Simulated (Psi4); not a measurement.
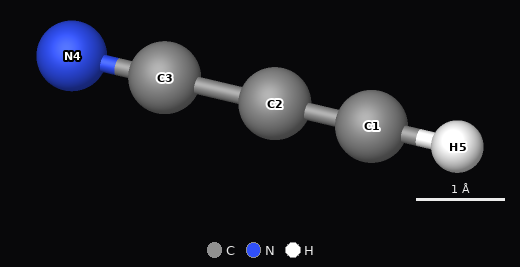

*The structure as given in the input (ball-and-stick view, seen at a tilt; atoms are numbered from 1 in the order of the input).*

## Run report: C3HN, single-point calculation

System: C3HN, SMILES C#CC#N.
Method: OMP2/def2-SVPD, RHF (Psi4 1.11).

The geometry comes from this level: PBE0-D4/def2-TZVP.

**Input file (calc.py)**
```python
import psi4

psi4.set_memory(1600000000)
psi4.set_num_threads(1)
psi4.core.set_output_file('c3hn.out', False)

m = psi4.geometry("""
0 1
C     -0.137800     1.253000     0.148800
C     -0.000300     0.068900     0.002100
C      0.157500    -1.280600    -0.165000
N      0.291100    -2.418400    -0.305600
H     -0.260600     2.303500     0.278300
units angstrom
symmetry c1
no_reorient
no_com
""")

psi4.set_options({
    'basis': 'def2-SVPD',
    'reference': 'rhf',
    'puream': True,
    'e_convergence': 1e-09,
    'd_convergence': 1e-08,
    'scf_type': 'pk',
    'num_frozen_docc': 4,
})

energy_value, wavefunction = psi4.energy("omp2", return_wfn=True)
print(f'total energy {energy_value:.8f} hartree = {energy_value * 27.211386:.5f} eV')
```

Machine: 1 thread of AMD EPYC (Zen 3), 192 GiB of memory available, shared host.

Launched with:
```bash
python calc.py
```

**Log**
```
=> Loading Basis Set <=

    Name: DEF2-SVPD
    Role: ORBITAL
    Keyword: BASIS

         ---------------------------------------------------------
                                   SCF
                              RHF Reference
                        1 Threads,   1525 MiB Core
         ---------------------------------------------------------

  ==> Geometry <==

    Molecular point group: c1
    Full point group: C1

    Geometry (in Angstrom), charge = 0, multiplicity = 1:

       Center              X                  Y                   Z               Mass
    ------------   -----------------  -----------------  -----------------  -----------------
         C           -0.137800000000     1.253000000000     0.148800000000    12.000000000000
         C           -0.000300000000     0.068900000000     0.002100000000    12.000000000000
         C            0.157500000000    -1.280600000000    -0.165000000000    12.000000000000
         N            0.291100000000    -2.418400000000    -0.305600000000    14.003074004430
         H           -0.260600000000     2.303500000000     0.278300000000     1.007825032230

  Running in c1 symmetry.

  Rotational constants: A =   3692.57161  B =      0.13010  C =      0.13009 [cm^-1]
  Rotational constants: A = 110700511.91918  B =   3900.20801  C =   3900.07088 [MHz]
  Nuclear repulsion =   77.250015080974151

  Charge       = 0
  Multiplicity = 1
  Electrons    = 26
  Nalpha       = 13
  Nbeta        = 13

  ==> Algorithm <==

  SCF Algorithm Type is PK.
  DIIS enabled.
  MOM disabled.
  Fractional occupation disabled.
  Guess Type is SAD.
  Energy threshold   = 1.00e-09
  Density threshold  = 1.00e-08
  Integral threshold = 1.00e-12

  ==> Primary Basis <==

  Basis Set: DEF2-SVPD
    Blend: DEF2-SVPD
    Number of shells: 36
    Number of basis functions: 88
    Number of Cartesian functions: 96
    Spherical Harmonics?: true
    Max angular momentum: 2

  ==> Integral Setup <==

  Using in-core PK algorithm.
   Calculation information:
      Number of atoms:                   5
      Number of AO shells:              36
      Number of primitives:             62
      Number of atomic orbitals:        96
      Number of basis functions:        88

      Integral cutoff                 1.00e-12
      Number of threads:                 1

  Performing in-core PK
  Using 15338972 doubles for integral storage.
  We computed 212976 shell quartets total.
  Whereas there are 222111 unique shell quartets.

  ==> DiskJK: Disk-Based J/K Matrices <==

    J tasked:                  Yes
    K tasked:                  Yes
    wK tasked:                  No
    Memory [MiB]:             1144
    Schwarz Cutoff:          1E-12

  Minimum eigenvalue in the overlap matrix is 2.5289247072E-05.
  Reciprocal condition number of the overlap matrix is 3.6072437948E-06.
    Using symmetric orthogonalization.

  ==> Pre-Iterations <==

  SCF Guess: Superposition of Atomic Densities via on-the-fly atomic UHF (no occupation information).

   -------------------------
    Irrep   Nso     Nmo
   -------------------------
     A         88      88
   -------------------------
    Total      88      88
   -------------------------

  ==> Iterations <==

                        Total Energy        Delta E     RMS |[F,P]|

   @RHF iter SAD:  -167.22778530947778   -1.67228e+02   0.00000e+00
   @RHF iter   1:  -168.35963653358854   -1.13185e+00   3.74122e-03 ADIIS/DIIS
   @RHF iter   2:  -168.38914048249680   -2.95039e-02   3.00831e-03 ADIIS/DIIS
   @RHF iter   3:  -168.41830121050549   -2.91607e-02   4.37233e-04 ADIIS/DIIS
   @RHF iter   4:  -168.41926916778266   -9.67957e-04   1.65970e-04 ADIIS/DIIS
   @RHF iter   5:  -168.41940488948762   -1.35722e-04   5.60219e-05 DIIS
   @RHF iter   6:  -168.41941959746794   -1.47080e-05   1.22300e-05 DIIS
   @RHF iter   7:  -168.41942058673152   -9.89264e-07   3.79908e-06 DIIS
   @RHF iter   8:  -168.41942065499714   -6.82656e-08   1.01421e-06 DIIS
   @RHF iter   9:  -168.41942066011825   -5.12111e-09   1.90589e-07 DIIS
   @RHF iter  10:  -168.41942066036100   -2.42750e-10   2.20478e-08 DIIS
   @RHF iter  11:  -168.41942066036421   -3.21165e-12   3.27434e-09 DIIS
  Energy and wave function converged.

  ==> Post-Iterations <==

    Orbital Energies [Eh]
    ---------------------

    Doubly Occupied:

       1A    -15.609222     2A    -11.317589     3A    -11.308863
       4A    -11.303324     5A     -1.238301     6A     -1.087485
       7A     -0.905489     8A     -0.755874     9A     -0.586493
      10A     -0.551965    11A     -0.551965    12A     -0.431648
      13A     -0.431648

    Virtual:

      14A      0.080963    15A      0.080963    16A      0.082251
      17A      0.115832    18A      0.173922    19A      0.243688
      20A      0.243688    21A      0.268704    22A      0.298635
      23A      0.298635    24A      0.325988    25A      0.325988
      26A      0.340053    27A      0.379248    28A      0.379251
      29A      0.382255    30A      0.394239    31A      0.397830
      32A      0.397830    33A      0.429913    34A      0.435445
      35A      0.435448    36A      0.469082    37A      0.545430
      38A      0.545430    39A      0.572517    40A      0.572517
      41A      0.597380    42A      0.703042    43A      0.749739
      44A      0.749739    45A      0.758594    46A      0.758594
      47A      0.766922    48A      0.875110    49A      0.875110
      50A      0.965985    51A      1.137092    52A      1.147234
      53A      1.147235    54A      1.227276    55A      1.248164
      56A      1.248165    57A      1.290251    58A      1.350465
      59A      1.394302    60A      1.478778    61A      1.516748
      62A      1.516748    63A      1.649352    64A      1.705873
      65A      1.705882    66A      1.821471    67A      1.869781
      68A      1.869781    69A      1.895478    70A      1.914597
      71A      1.914605    72A      2.028165    73A      2.028165
      74A      2.296710    75A      2.296710    76A      2.317120
      77A      2.317121    78A      2.527636    79A      2.772653
      80A      2.772653    81A      2.985801    82A      2.985805
      83A      3.050934    84A      3.568115    85A      3.587435
      86A      3.587445    87A      4.011839    88A      4.518669

    Final Occupation by Irrep:
              A
    DOCC [    13 ]
    NA   [    13 ]
    NB   [    13 ]

  @RHF Final Energy:  -168.41942066036421

   => Energetics <=

    Nuclear Repulsion Energy =             77.2500150809741513
    One-Electron Energy =                -379.1791413497127792
    Two-Electron Energy =                 133.5097056083744178
    Total Energy =                       -168.4194206603642101

Computation Completed

Properties will be evaluated at   0.000000,   0.000000,   0.000000 [a0]

Properties computed using the SCF density matrix

 Multipole Moments:

 ------------------------------------------------------------------------------------
     Multipole            Electronic (a.u.)      Nuclear  (a.u.)        Total (a.u.)
 ------------------------------------------------------------------------------------

 L = 1.  Multiply by 2.5417464519 to convert [e a0] to [Debye]
 Dipole X            :         -3.7671398            3.5781964           -0.1889434
 Dipole Y            :         28.7840982          -27.1695374            1.6145608
 Dipole Z            :          3.8759874           -3.6764622            0.1995253
 Magnitude           :                                                    1.6377779

 ------------------------------------------------------------------------------------

	total time  =          2 seconds =       0.03 minutes
  Constructing Basis Sets for DFOCC...

   => Loading Basis Set <=

    Name: (DEF2-SVPD AUX)
    Role: JKFIT
    Keyword: DF_BASIS_SCF

   => Loading Basis Set <=

    Name: (DEF2-SVPD AUX)
    Role: RIFIT
    Keyword: DF_BASIS_CC

  Module DFOCC Options:
  ----------------------------------------------------------------------------
  ACTIVE                        => (empty)
  BASIS_RELATIVISTIC            => (empty)
  BENCH                         => (empty)
  CC_DIIS_MAX_VECS              => (empty)
  CC_DIIS_MIN_VECS              => (empty)
  CC_LAMBDA                     => (empty)
  CC_MAXITER                    => (empty)
  CC_TYPE                       => (empty)
  CHOLESKY                      => FALSE           !
  CHOLESKY_TOLERANCE            => (empty)
  CI_TYPE                       => (empty)
  COMPUT_S2                     => (empty)
  CUBEPROP_BASIS_FUNCTIONS      => (empty)
  CUBEPROP_FILEPATH             => (empty)
  CUBEPROP_ISOCONTOUR_THRESHOLD => (empty)
  CUBEPROP_ORBITALS             => (empty)
  CUBEPROP_TASKS                => (empty)
  CUBIC_BASIS_TOLERANCE         => (empty)
  CUBIC_BLOCK_MAX_POINTS        => (empty)
  CUBIC_GRID_OVERAGE            => (empty)
  CUBIC_GRID_SPACING            => (empty)
  CUTOFF                        => (empty)
  DDX                           => (empty)
  DEBUG                         => (empty)
  DERTYPE                       => (empty)
  DF_BASIS_CC                   => (empty)
  DIE_IF_NOT_CONVERGED          => (empty)
  DKH_ORDER                     => (empty)
  DOCC                          => (empty)
  DO_DIIS                       => (empty)
  DO_LEVEL_SHIFT                => (empty)
  DO_SCS                        => FALSE           !
  DO_SOS                        => FALSE           !
  E3_SCALE                      => (empty)
  EKT_IP                        => (empty)
  EXTERNAL_POTENTIAL_SYMMETRY   => (empty)
  E_CONVERGENCE                 => 1e-09           !
  FREEZE_CORE                   => (empty)
  FREEZE_CORE_POLICY            => (empty)
  FROZEN_DOCC                   => (empty)
  FROZEN_UOCC                   => (empty)
  HESS_TYPE                     => (empty)
  INTEGRAL_CUTOFF               => (empty)
  INTEGRAL_PACKAGE              => (empty)
  LEVEL_SHIFT                   => (empty)
  LINEQ_SOLVER                  => (empty)
  LITERAL_CFOUR                 => (empty)
  LS_THC_BASIS_TOLERANCE        => (empty)
  LS_THC_DF                     => (empty)
  LS_THC_PRUNING_SCHEME         => (empty)
  LS_THC_RADIAL_POINTS          => (empty)
  LS_THC_SPHERICAL_POINTS       => (empty)
  LS_THC_S_EPSILON              => (empty)
  LS_THC_WEIGHTS_TOLERANCE      => (empty)
  MAT_NUM_COLUMN_PRINT          => (empty)
  MAX_MOGRAD_CONVERGENCE        => (empty)
  MAX_RADIAL_MOMENT             => (empty)
  MBIS_D_CONVERGENCE            => (empty)
  MBIS_MAXITER                  => (empty)
  MBIS_PRUNING_SCHEME           => (empty)
  MBIS_RADIAL_POINTS            => (empty)
  MBIS_SPHERICAL_POINTS         => (empty)
  MOLDEN_WITH_VIRTUAL           => (empty)
  MOLDEN_WRITE                  => (empty)
  MO_DIIS_NUM_VECS              => (empty)
  MO_MAXITER                    => (empty)
  MO_STEP_MAX                   => (empty)
  MP2_AMP_TYPE                  => (empty)
  MP2_OS_SCALE                  => (empty)
  MP2_SOS_SCALE                 => (empty)
  MP2_SOS_SCALE2                => (empty)
  MP2_SS_SCALE                  => (empty)
  MP2_TYPE                      => (empty)
  MP_TYPE                       => (empty)
  NAT_ORBS                      => FALSE           !
  NUM_FROZEN_DOCC               => 4               !
  NUM_FROZEN_UOCC               => (empty)
  NUM_GPUS                      => (empty)
  OCC_ORBS_PRINT                => (empty)
  OEPROP                        => (empty)
  OO_SCALE                      => (empty)
  OPT_METHOD                    => (empty)
  ORBITAL_OPTIMIZER_PACKAGE     => (empty)
  ORB_OPT                       => TRUE            !
  ORB_RESP_SOLVER               => (empty)
  ORTH_TYPE                     => (empty)
  PARENT_SYMMETRY               => (empty)
  PCG_BETA_TYPE                 => (empty)
  PCG_CONVERGENCE               => (empty)
  PCG_MAXITER                   => (empty)
  PCM                           => (empty)
  PE                            => (empty)
  PPL_TYPE                      => (empty)
  PRINT                         => (empty)
  PRINT_NOONS                   => (empty)
  PROPERTIES                    => (empty)
  PROPERTIES_ORIGIN             => (empty)
  PUREAM                        => TRUE            !
  QCHF                          => (empty)
  QC_MODULE                     => (empty)
  RAS1                          => (empty)
  RAS2                          => (empty)
  RAS3                          => (empty)
  RAS4                          => (empty)
  READ_SCF_3INDEX               => (empty)
  REGULARIZATION                => (empty)
  REG_PARAM                     => (empty)
  RELATIVISTIC                  => (empty)
  REMP_A                        => (empty)
  RESTRICTED_DOCC               => (empty)
  RESTRICTED_UOCC               => (empty)
  RMS_MOGRAD_CONVERGENCE        => (empty)
  R_CONVERGENCE                 => (empty)
  SCF_TYPE                      => PK              !
  SCREENING                     => (empty)
  SCS_TYPE                      => (empty)
  SOCC                          => (empty)
  SOS_TYPE                      => (empty)
  TRIPLES_IABC_TYPE             => (empty)
  WFN                           => (empty)
  WFN_TYPE                      => DF-OMP2         !
  WRITER_FILE_LABEL             => (empty)
  ZORA_BASIS_TOLERANCE          => (empty)
  ZORA_NR_DEBUG                 => (empty)
  ZORA_PRUNING_SCHEME           => (empty)
  ZORA_RADIAL_POINTS            => (empty)
  ZORA_SPHERICAL_POINTS         => (empty)

	Warning: cc_lambda option is changed to TRUE
	For this residual convergence, default PCG convergence is:     1.00e-07
	For this energy convergence, default RMS orbital gradient is:     3.16e-07
	For this energy convergence, default MAX orbital gradient is:     2.00e-06

 ==============================================================================
 ==============================================================================
 ==============================================================================

                      DF-OMP2 (DF-OO-MP2)

 ==============================================================================
 ==============================================================================
 ==============================================================================

	MO Hessian type is changed to 'HF'
	MO spaces...

	 FC   OCC   VIR   FV
	----------------------
	  4    9    75    0
	Number of basis functions in the DF-HF basis: 320
	Number of basis functions in the DF-CC basis: 279

	Minimum required memory for amplitudes:     10.43 MB

	Computing DF-MP2 energy using SCF MOs (Canonical DF-MP2)...
	=======================================================================
	Nuclear Repulsion Energy (a.u.)    :    77.25001508097415
	DF-HF Energy (a.u.)                :  -168.41942066036421
	REF Energy (a.u.)                  :  -168.41942066036421
	DF-MP2 Correlation Energy (a.u.)   :    -0.54707078240517
	DF-MP2 Total Energy (a.u.)         :  -168.96649144276938
	=======================================================================

	Number of independent-pairs: 1011

 ==============================================================================
 ================ Performing DF-OMP2 iterations... ============================
 ==============================================================================
	            Minimizing DF-MP2-L Functional
	            ------------------------------
 Iter       E_total           DE           RMS MO Grad      MAX MO Grad      RMS T2
 ----    ---------------    ----------     -----------      -----------     ----------
	successfully fired up coupled DIIS...
   1     -168.9763810050     -9.82e-03       4.90e-04         3.65e-03        2.86e-05
   2     -168.9765363758     -1.55e-04       1.45e-04         1.35e-03        5.30e-06
   3     -168.9765578142     -2.14e-05       8.18e-05         9.31e-04        8.62e-07
   4     -168.9765669642     -9.15e-06       5.44e-05         6.93e-04        1.93e-07
   5     -168.9765741031     -7.14e-06       1.92e-05         3.29e-04        1.18e-07
   6     -168.9765746882     -5.85e-07       1.44e-05         2.60e-04        2.23e-08
   7     -168.9765751710     -4.83e-07       8.63e-06         1.66e-04        3.64e-08
   8     -168.9765753562     -1.85e-07       5.38e-06         9.65e-05        8.77e-09
   9     -168.9765754107     -5.45e-08       3.76e-06         6.97e-05        8.02e-09
  10     -168.9765754439     -3.32e-08       2.32e-06         4.25e-05        3.98e-09
  11     -168.9765754567     -1.28e-08       1.44e-06         2.68e-05        4.44e-09
  12     -168.9765754616     -4.97e-09       8.65e-07         1.48e-05        4.60e-09
  13     -168.9765754629     -1.25e-09       6.13e-07         9.88e-06        3.72e-09
  14     -168.9765754636     -6.94e-10       4.23e-07         6.66e-06        1.05e-09
  15     -168.9765754639     -3.33e-10       3.14e-07         5.28e-06        3.63e-10
  16     -168.9765754642     -3.18e-10       1.32e-07         2.35e-06        8.41e-10
  17     -168.9765754643     -4.61e-11       7.58e-08         1.18e-06        4.28e-10
  18     -168.9765754643     -1.32e-11       4.49e-08         8.35e-07        4.29e-10
  19     -168.9765754643     -4.06e-12       2.53e-08         5.48e-07        7.45e-11
  20     -168.9765754643     -9.09e-13       1.75e-08         3.88e-07        3.58e-11

 ==============================================================================
 ======================== DF-OMP2 ITERATIONS ARE CONVERGED ====================
 ==============================================================================

	Computing MP2 energy using optimized MOs...
	=======================================================================
	Nuclear Repulsion Energy (a.u.)    :    77.25001508097415
	DF-HF Energy (a.u.)                :  -168.41942066036421
	REF Energy (a.u.)                  :  -168.40836745317347
	DF-MP2 Correlation Energy (a.u.)   :    -0.55715480393653
	DF-MP2 Total Energy (a.u.)         :  -168.97657546430074
	=======================================================================

	=======================================================================
	================ DF-OMP2 FINAL RESULTS ================================
	=======================================================================
	Nuclear Repulsion Energy (a.u.)    :    77.25001508097415
	DF-HF Energy (a.u.)                :  -168.41942066036421
	REF Energy (a.u.)                  :  -168.40836745317347
	DF-OMP2 Correlation Energy (a.u.)  :    -0.55715480393826
	Edfomp2 - Eref (a.u.)              :    -0.56820801112900
	DF-OMP2 Total Energy (a.u.)        :  -168.97657546430247
	=======================================================================

	total time  =         11 seconds =       0.18 minutes
```

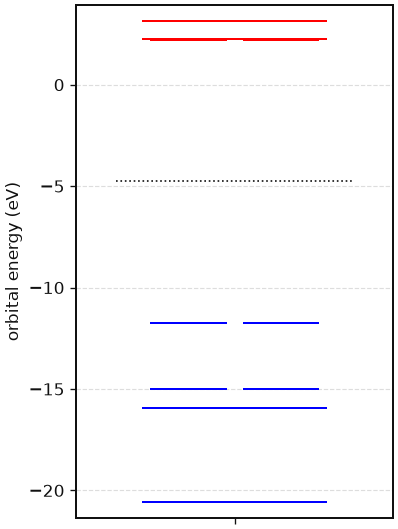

*Orbital energies near the frontier (SCF reference); the dotted line parts filled from empty levels, and levels within 0.02 eV of each other stand side by side.*

Highest filled −11.75 eV, lowest empty 2.20 eV, 13.95 eV apart.

**Results in brief**

```csv
quantity,value
outcome,converged
total energy,−168.976575 hartree
SCF energy,−168.419421 hartree
MP2 energy,−168.966491 hartree
correlation energy,−0.557155 hartree
basis functions,88
HOMO of the SCF reference,−11.75 eV
LUMO of the SCF reference,2.20 eV
wall time,15 s
peak memory,0.29 GiB
```
